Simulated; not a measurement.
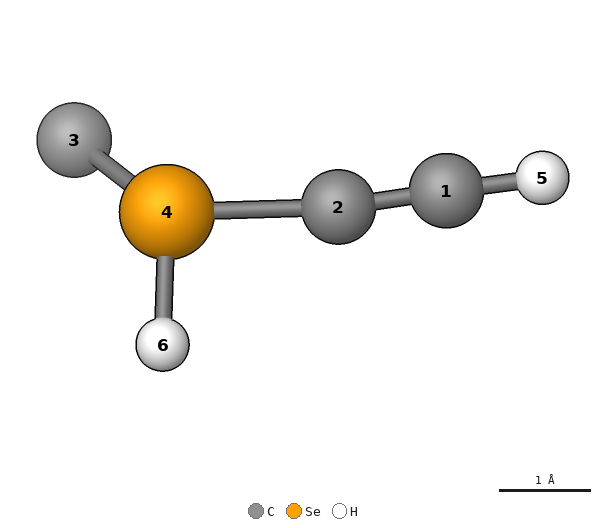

Orthographic view with a scale bar. Computed geometry: PBE0-D4/def2-TZVP optimisation. No frequency run is at hand to confirm it as a minimum.

Give an XYZ file in the frame of the picture: x to the right, y up, z towards the viewer, origin at the mean of the atomic positions.

```xyz
6
C3H2Se
C    1.74   0.24   0.18
C    0.55   0.06   0.18
C   -2.36   0.79  -1.09
Se  -1.34   0.00   0.09
H    2.80   0.38   0.17
H   -1.39  -1.46   0.46
```

Time and hardware: the PBE0-D4/def2-TZVP run behind this (6 atoms in its input) needed 50 s of wall time on 2 threads of Arm Neoverse V1. The host was shared, and the program was a development build.
